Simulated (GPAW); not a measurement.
## Run report: SiHF, property calculation

The run: property calculation of SiHF, SMILES F[SiH]. Method and program: PBE/dzp, RKS, scalar-relativistic datasets (GPAW 26.7.0).

The geometry comes from this level: PBE0-D4/def2-TZVP.

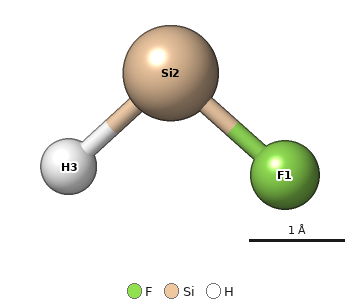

Figure 1. The input geometry (ball-and-stick view, seen at a tilt; atoms are numbered from 1 in the order of the input).

Input file (calc.py)
```python
import numpy as np
from ase.io.zmatrix import parse_zmatrix
from ase.units import Debye
from gpaw import GPAW

zmat = """
F
Si 1 r2
H 2 r3 1 a3
"""
values = dict(r2=1.612168, r3=1.540551, a3=96.30929)
atoms = parse_zmatrix(zmat, defs=values)
atoms.center(vacuum=4.5)

calculator = GPAW(mode="lcao", basis="dzp", h=0.18, xc="PBE", maxiter=150, txt="-")
atoms.calc = calculator

energy = atoms.get_potential_energy()
print(f"Energy: {energy:.5f} eV")
forces = atoms.get_forces()
print("Forces (eV/Ang)")
for symbol, f in zip(atoms.symbols, forces):
    print(f'{symbol:2} {f[0]:9.4f} {f[1]:9.4f} {f[2]:9.4f}')
dipole = atoms.get_dipole_moment() / Debye
print(f"Dipole                  {np.linalg.norm(dipole):.3f} D")
homo, lumo = calculator.get_homo_lumo()
print(f"HOMO                    {homo:.3f} eV")
print(f"LUMO = {lumo:.3f} eV")
print(f"Gap                     {lumo - homo:.3f} eV")
```

Machine: 1 thread of AMD EPYC (Zen 5), 176 GiB of memory available, shared host.

Launched with:
```bash
python calc.py
```

Log
```
__  _  _
 | _ |_)|_||  |
 |__||  | ||/\| - 26.7.0

units:  Angstrom and eV
cores:  1
OpenMP: False

Versions:
  Python: 3.12.14
  ASE:    3.29.0
  Numpy:  2.5.5
  Scipy:  1.18.1
  Libxc:  7.0.0

        _gpaw.cpython-312-x86_64-linux-gnu.so

Input parameters:
  mode=LCAO(),
  basis={'default': 'dzp'},
  h=0.18,
  maxiter=150,
  xc=XC(name='PBE')
       .-------------------------.
      /|                         |
     / |                         |
    /  |                         |
   /   |                         |
  /    |                         |
 *     |                         |
 |     |                         |
 |     |            H            |
 |     |      F   Si             |
 |     |                         |
 |     .-------------------------.
 |    /                         /
 |   /                         /
 |  /                         /
 | /                         /
 |/                         /
 *-------------------------*

Atoms  # Å, Bohr magnetons
|   | symbol |        x |        y |        z |    initial magnetic moments |
|---|--------|----------|----------|----------|-----------------------------|
| 0 |      F | 4.500000 | 4.500000 | 4.500000 | ( 0.0000,  0.0000,  0.0000) |
| 1 |     Si | 6.112168 | 4.500000 | 4.500000 | ( 0.0000,  0.0000,  0.0000) |
| 2 |      H | 6.281468 | 6.031220 | 4.500000 | ( 0.0000,  0.0000,  0.0000) |

Unit cell  # Å
| periodic |         x |         y |        z |   lengths |    angles |
|----------|-----------|-----------|----------|-----------|-----------|
|       no | 10.781468 |  0.000000 | 0.000000 | 10.781468 | 90.000000 |
|       no |  0.000000 | 10.531220 | 0.000000 | 10.531220 | 90.000000 |
|       no |  0.000000 |  0.000000 | 9.000000 |  9.000000 | 90.000000 |

Number of symmetries: 2
Symmetry operations  # r_c * U_cc + t_c -> r_c
|   | kind |            matrix            |
|---|------|------------------------------|
| 0 |  E   |  1, 0, 0,  0, 1, 0,  0, 0, 1 |
| 1 |  σ   |  1, 0, 0,  0, 1, 0,  0, 0,-1 |

BZ-sampling:
  Number of BZ points: 1
  Number of IBZ points: 1

  Monkhorst-Pack size: [1, 1, 1]
  Monkhorst-Pack shift: [0, 0, 0]

K-points  # in reciprocal-cell coordinates
|   |                                coordinates |     weight |
|---|--------------------------------------------|------------|
| 0 | (  0.00000000,   0.00000000,   0.00000000) | 1.00000000 |

basis functions: 31
Spin-components: 1 (collinear spins)
Bands:           9
Projectors:      13
Spin-degeneracy: 2
Datatype:        <class 'float'>

  Storage: CPU
  Wave functions: 2_232 bytes (2_232 per core)

Parallelization:
  kpt:    1
  domain: 1
  band:   1

Density:
  Valence electrons: 12.0
  Components: 1
  Grid points: [60 60 52]
  Charge: 0.0  # |e|

Potential:
  Grid points: [60 60 52]

species:
  F:
    name:    Fluorine
    Z:       9.0
    valence: 7
    core:    2
    charge:  0.0  # [|e|]
    file:    F.PBE.gz
    compensation charges:
      type: gauss
      rc: 0.20  # [Å]
      lmax: 2
    cutoffs:
      filter: 1.14  # [Å]
      core: 0.74  # [Å]
    projectors
    | kind |    occ | energy [eV] | rcut [Å] |
    |------|--------|-------------|----------|
    |   2s |  2.000 |     -29.898 |    0.635 |
    |   2p |  5.000 |     -11.110 |    0.635 |
    |    s |        |      -2.687 |    0.635 |
    |    p |        |      16.102 |    0.635 |
    |    d |        |       0.000 |    0.635 |

    LCAO basis set for F:
      Name: dzp
      File: F.dzp.basis.gz
      Number of radial functions: 5
      Number of spherical harmonics: 13
        l=0, rc=3.8594 Bohr: 2s-sz confined orbital
        l=1, rc=4.8750 Bohr: 2p-sz confined orbital
        l=0, rc=2.0156 Bohr: 2s-dz split-valence wave
        l=1, rc=2.6094 Bohr: 2p-dz split-valence wave
        l=2, rc=4.8750 Bohr: d-type Gaussian polarization
      Number of RI-basis functions 0

  Si:
    name:    Silicon
    Z:       14.0
    valence: 4
    core:    10
    charge:  0.0  # [|e|]
    file:    Si.PBE.gz
    compensation charges:
      type: gauss
      rc: 0.33  # [Å]
      lmax: 2
    cutoffs:
      filter: 1.86  # [Å]
      core: 2.06  # [Å]
    projectors
    | kind |    occ | energy [eV] | rcut [Å] |
    |------|--------|-------------|----------|
    |   3s |  2.000 |     -10.812 |    1.058 |
    |   3p |  2.000 |      -4.081 |    1.058 |
    |    s |        |      16.399 |    1.058 |
    |    p |        |      23.130 |    1.058 |
    |    d |        |       0.000 |    1.058 |

    LCAO basis set for Si:
      Name: dzp
      File: Si.dzp.basis.gz
      Number of radial functions: 5
      Number of spherical harmonics: 13
        l=0, rc=6.8594 Bohr: 3s-sz confined orbital
        l=1, rc=9.0625 Bohr: 3p-sz confined orbital
        l=0, rc=3.8906 Bohr: 3s-dz split-valence wave
        l=1, rc=5.2344 Bohr: 3p-dz split-valence wave
        l=2, rc=9.0625 Bohr: d-type Gaussian polarization
      Number of RI-basis functions 0

  H:
    name:    Hydrogen
    Z:       1.0
    valence: 1
    core:    0
    charge:  0.0  # [|e|]
    file:    H.PBE.gz
    compensation charges:
      type: gauss
      rc: 0.15  # [Å]
      lmax: 2
    cutoffs:
      filter: 0.85  # [Å]
      core: 0.53  # [Å]
    projectors
    | kind |    occ | energy [eV] | rcut [Å] |
    |------|--------|-------------|----------|
    |   1s |  1.000 |      -6.494 |    0.476 |
    |    s |        |      20.717 |    0.476 |
    |    p |        |       0.000 |    0.476 |

    LCAO basis set for H:
      Name: dzp
      File: H.dzp.basis.gz
      Number of radial functions: 3
      Number of spherical harmonics: 5
        l=0, rc=6.4219 Bohr: 1s-sz confined orbital
        l=0, rc=3.6094 Bohr: 1s-dz split-valence wave
        l=1, rc=6.4219 Bohr: p-type Gaussian polarization
      Number of RI-basis functions 0

Reference energy: -10612.915198  # eV

eigensolver:
  <gpaw.new.lcao.eigensolver.LCAOEigensolver object at 0x7fc42e4ec1d0>
density mixing:
  MSR1-Mixer
  Pratt-step length: 0.05
  Maximum mixing coefficient: 0.75
  Old densities: 10
  SVD Regularization: 0.005
  Good broyden scale: 1.0
  Trust region scale: 1.0
  Backstep threshold: 4.0
  History deletion threshold: 6.0
  Fourier metric: weight=20.0, sigma=0.015

occupation numbers:
  # Zero width

FastPoissonSolver using
    Stencil: 6*3+1=19 point O(h^6) finite-difference Laplacian
    FFT axes: []
    FST axes: [np.int64(2), np.int64(0), np.int64(1)]

xc functional:
  name: PBE with 2 nearest neighbor stencil
interpolation: tri-quintic # 5. degree polynomial

       .-------------------------.
      /|                         |
     / |                         |
    /  |                         |
   /   |                         |
  /    |                         |
 *     |                         |
 |     |                         |
 |     |            H            |
 |     |      F   Si             |
 |     |                         |
 |     .-------------------------.
 |    /                         /
 |   /                         /
 |  /                         /
 | /                         /
 |/                         /
 *-------------------------*

Atoms  # Å, Bohr magnetons
|   | symbol |        x |        y |        z |    initial magnetic moments |
|---|--------|----------|----------|----------|-----------------------------|
| 0 |      F | 4.500000 | 4.500000 | 4.500000 | ( 0.0000,  0.0000,  0.0000) |
| 1 |     Si | 6.112168 | 4.500000 | 4.500000 | ( 0.0000,  0.0000,  0.0000) |
| 2 |      H | 6.281468 | 6.031220 | 4.500000 | ( 0.0000,  0.0000,  0.0000) |

Unit cell  # Å
| periodic |         x |         y |        z |   lengths |    angles |
|----------|-----------|-----------|----------|-----------|-----------|
|       no | 10.781468 |  0.000000 | 0.000000 | 10.781468 | 90.000000 |
|       no |  0.000000 | 10.531220 | 0.000000 | 10.531220 | 90.000000 |
|       no |  0.000000 |  0.000000 | 9.000000 |  9.000000 | 90.000000 |

Number of symmetries: 2
Symmetry operations  # r_c * U_cc + t_c -> r_c
|   | kind |            matrix            |
|---|------|------------------------------|
| 0 |  E   |  1, 0, 0,  0, 1, 0,  0, 0, 1 |
| 1 |  σ   |  1, 0, 0,  0, 1, 0,  0, 0,-1 |

BZ-sampling:
  Number of BZ points: 1
  Number of IBZ points: 1

  Monkhorst-Pack size: [1, 1, 1]
  Monkhorst-Pack shift: [0, 0, 0]

K-points  # in reciprocal-cell coordinates
|   |                                coordinates |     weight |
|---|--------------------------------------------|------------|
| 0 | (  0.00000000,   0.00000000,   0.00000000) | 1.00000000 |

basis functions: 31
Spin-components: 1 (collinear spins)
Bands:           9
Projectors:      13
Spin-degeneracy: 2
Datatype:        <class 'float'>

  Storage: CPU
  Wave functions: 2_232 bytes (2_232 per core)

Parallelization:
  kpt:    1
  domain: 1
  band:   1

Density:
  Valence electrons: 12.0
  Components: 1
  Grid points: [60 60 52]
  Charge: 0.0  # |e|

Potential:
  Grid points: [60 60 52]

species:
  F:
    name:    Fluorine
    Z:       9.0
    valence: 7
    core:    2
    charge:  0.0  # [|e|]
    file:    F.PBE.gz
    compensation charges:
      type: gauss
      rc: 0.20  # [Å]
      lmax: 2
    cutoffs:
      filter: 1.14  # [Å]
      core: 0.74  # [Å]
    projectors
    | kind |    occ | energy [eV] | rcut [Å] |
    |------|--------|-------------|----------|
    |   2s |  2.000 |     -29.898 |    0.635 |
    |   2p |  5.000 |     -11.110 |    0.635 |
    |    s |        |      -2.687 |    0.635 |
    |    p |        |      16.102 |    0.635 |
    |    d |        |       0.000 |    0.635 |

    LCAO basis set for F:
      Name: dzp
      File: F.dzp.basis.gz
      Number of radial functions: 5
      Number of spherical harmonics: 13
        l=0, rc=3.8594 Bohr: 2s-sz confined orbital
        l=1, rc=4.8750 Bohr: 2p-sz confined orbital
        l=0, rc=2.0156 Bohr: 2s-dz split-valence wave
        l=1, rc=2.6094 Bohr: 2p-dz split-valence wave
        l=2, rc=4.8750 Bohr: d-type Gaussian polarization
      Number of RI-basis functions 0

  Si:
    name:    Silicon
    Z:       14.0
    valence: 4
    core:    10
    charge:  0.0  # [|e|]
    file:    Si.PBE.gz
    compensation charges:
      type: gauss
      rc: 0.33  # [Å]
      lmax: 2
    cutoffs:
      filter: 1.86  # [Å]
      core: 2.06  # [Å]
    projectors
    | kind |    occ | energy [eV] | rcut [Å] |
    |------|--------|-------------|----------|
    |   3s |  2.000 |     -10.812 |    1.058 |
    |   3p |  2.000 |      -4.081 |    1.058 |
    |    s |        |      16.399 |    1.058 |
    |    p |        |      23.130 |    1.058 |
    |    d |        |       0.000 |    1.058 |

    LCAO basis set for Si:
      Name: dzp
      File: Si.dzp.basis.gz
      Number of radial functions: 5
      Number of spherical harmonics: 13
        l=0, rc=6.8594 Bohr: 3s-sz confined orbital
        l=1, rc=9.0625 Bohr: 3p-sz confined orbital
        l=0, rc=3.8906 Bohr: 3s-dz split-valence wave
        l=1, rc=5.2344 Bohr: 3p-dz split-valence wave
        l=2, rc=9.0625 Bohr: d-type Gaussian polarization
      Number of RI-basis functions 0

  H:
    name:    Hydrogen
    Z:       1.0
    valence: 1
    core:    0
    charge:  0.0  # [|e|]
    file:    H.PBE.gz
    compensation charges:
      type: gauss
      rc: 0.15  # [Å]
      lmax: 2
    cutoffs:
      filter: 0.85  # [Å]
      core: 0.53  # [Å]
    projectors
    | kind |    occ | energy [eV] | rcut [Å] |
    |------|--------|-------------|----------|
    |   1s |  1.000 |      -6.494 |    0.476 |
    |    s |        |      20.717 |    0.476 |
    |    p |        |       0.000 |    0.476 |

    LCAO basis set for H:
      Name: dzp
      File: H.dzp.basis.gz
      Number of radial functions: 3
      Number of spherical harmonics: 5
        l=0, rc=6.4219 Bohr: 1s-sz confined orbital
        l=0, rc=3.6094 Bohr: 1s-dz split-valence wave
        l=1, rc=6.4219 Bohr: p-type Gaussian polarization
      Number of RI-basis functions 0

Reference energy: -10612.915198  # eV

eigensolver:
  <gpaw.new.lcao.eigensolver.LCAOEigensolver object at 0x7fc42c371790>
density mixing:
  MSR1-Mixer
  Pratt-step length: 0.05
  Maximum mixing coefficient: 0.75
  Old densities: 10
  SVD Regularization: 0.005
  Good broyden scale: 1.0
  Trust region scale: 1.0
  Backstep threshold: 4.0
  History deletion threshold: 6.0
  Fourier metric: weight=20.0, sigma=0.015

occupation numbers:
  # Zero width

FastPoissonSolver using
    Stencil: 6*3+1=19 point O(h^6) finite-difference Laplacian
    FFT axes: []
    FST axes: [np.int64(2), np.int64(0), np.int64(1)]

xc functional:
  name: PBE with 2 nearest neighbor stencil
interpolation: tri-quintic # 5. degree polynomial

Initialization done in: 2.678 s

convergence criteria:
- Maximum [total energy] change in last 3 cyles: 0.0005 eV / valence electron
- Maximum integral of absolute [dens]ity change: 0.0001 electrons / valence electron
- Maximum integral of absolute [eigenst]ate change: 4e-08 eV^2 / valence electron
maximum number of iterations: 150

SCF iterations
|iter     |     time |      energy | eigst |  dens |
|---------|----------|-------------|-------|-------|
|iter:   1| 00:00:03 |  -11.823110 |      c|       |
|iter:   2| 00:00:04 |  -11.661497 |      c| -0.82 |
|iter:   3| 00:00:04 |  -10.987544 |      c| -0.86 |
|iter:   4| 00:00:04 |  -10.966555 |      c| -1.37 |
|iter:   5| 00:00:05 |  -10.960042 |      c| -1.81 |
|iter:   6| 00:00:05 |  -10.960056 |      c| -2.36 |
|iter:   7| 00:00:06 |  -10.960071c|      c| -2.90 |
|iter:   8| 00:00:06 |  -10.960070c|      c| -3.79 |
|iter:   9| 00:00:06 |  -10.960070c|      c| -4.38c|

Converged in 9 steps
SCF loop duration: 3.606 s (0.401 s/step)
Energy contributions relative to reference atoms: (reference = -10612.915198)

Energy contributions:
  Kinetic:          17.527100
  Coulomb:         -16.643628
  Zero:              0.183992
  External:          0.000000
  Xc:              -12.027535
  Entropy:           0.000000
  Spinorbit:         0.000000
  ----------------------------
  Free energy:     -10.960070
  Extrapolated:    -10.960070

dipole moment: (0.178268, 0.029740, -0.000000)  # |e|*Ang

Fermi level: -4.372
Eigenvalues  # (at kpt = [0.000, 0.000, 0.000])
| band index |      eig [eV] | occ [0-2] |
|------------|---------------|-----------|
|          0 |       -29.495 |     2.000 |
|          1 |       -13.016 |     2.000 |
|          2 |       -10.404 |     2.000 |
|          3 |       -10.323 |     2.000 |
|          4 |        -9.398 |     2.000 |
|          5 |        -5.506 |     2.000 |
|          6 |        -3.237 |     0.000 |
|          7 |        -0.289 |     0.000 |
|          8 |         1.915 |     0.000 |

Gap: 2.268 eV
Transition (v -> c):
  (s=0, k=0, n=5, [0.00, 0.00, 0.00]) -> (s=0, k=0, n=6, [0.00, 0.00, 0.00])
No difference between direct/indirect transitions
vacuum-level: 0.000  # V
Energy: -10.96007 eV

Forces  # eV/Ang
|        x |        y |       z |
|----------|----------|---------|
| -1.76639 | -0.02894 | 0.00000 |  # F    0
|  1.74725 | -0.49351 | 0.00000 |  # Si   1
|  0.05006 |  0.49609 | 0.00000 |  # H    2

Force computation time: 0.104  # s
Forces (eV/Ang)
F    -1.7664   -0.0289    0.0000
Si    1.7473   -0.4935    0.0000
H     0.0501    0.4961    0.0000
Dipole                  0.868 D
HOMO                    -5.506 eV
LUMO = -3.237 eV
Gap                     2.268 eV
```

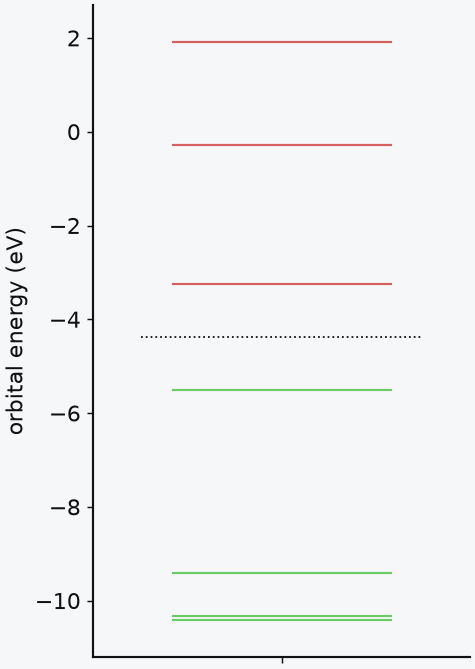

Figure 2. Orbital energies near the frontier; the dotted line parts filled from empty levels, and levels within 0.02 eV of each other stand side by side. Highest filled −5.51 eV, lowest empty −3.24 eV, 2.27 eV apart.

Summary

| quantity | value |
| --- | --- |
| outcome | converged |
| energy relative to the program's reference atoms | −10.9601 eV |
| basis functions | 31 |
| largest force | 1.816 eV/Å |
| HOMO | −5.51 eV |
| LUMO | −3.24 eV |
| dipole moment | 0.87 D |
| wall time | 7 s |
| peak memory | 0.48 GiB |
